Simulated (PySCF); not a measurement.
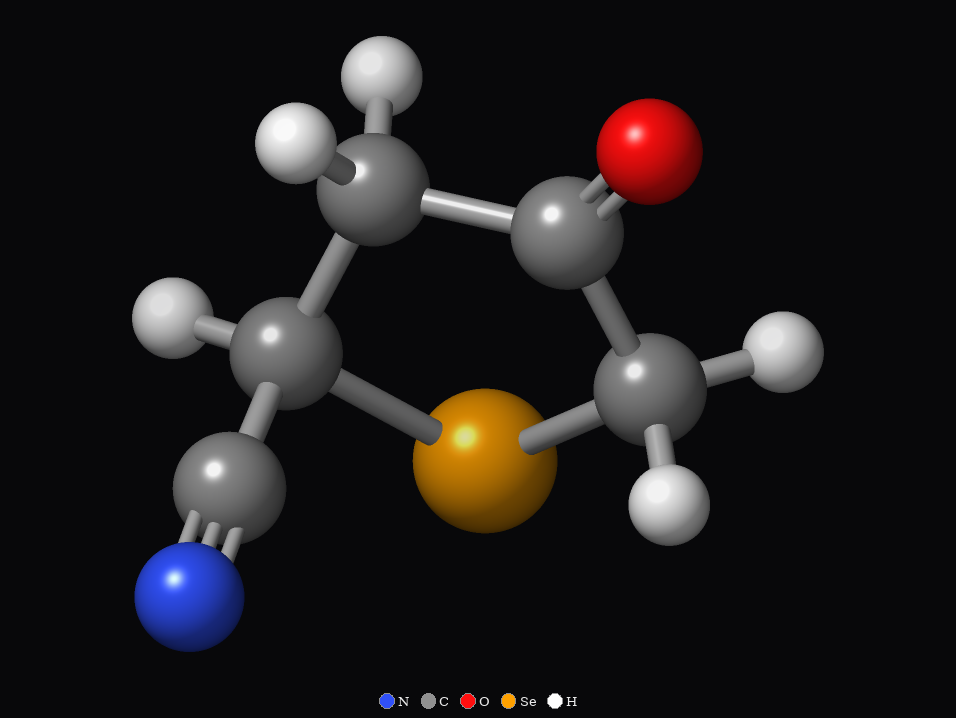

The computed structure is the end point of a GFN2-xTB optimisation. No frequency run is at hand to confirm it as a minimum. Method: B3LYP/def2-SVPD, gas phase (PySCF 2.14.0). Excitations: vertical, linear response.

Computed properties:

The species is C5H5NOSe (`N#C[C@H]1CC(=O)C[Se]1`).
- dipole moment: 3.68 D
- HOMO energy (Kohn–Sham orbital): −6.89 eV
- LUMO energy (Kohn–Sham orbital): −1.89 eV
- HOMO–LUMO gap: 5.00 eV
- mean static polarisability: 88.4 bohr³
- lowest vertical singlet excitation: 3.91 eV
- its oscillator strength: 0.003
- brightest of the 8 lowest singlets: 6.46 eV
- its oscillator strength: 0.03

The geometry is semi-empirical. Around Se such bond lengths and angles can be off by a tenth of an ångström or more and by several degrees, and values that hang on the shape move with them.

Run time: the TDDFT B3LYP/def2-SVPD run behind this (13 atoms in its input) took 80 s of wall time on one thread of Arm Neoverse N1, with a peak memory of 0.91 GiB. The host was shared with other jobs.
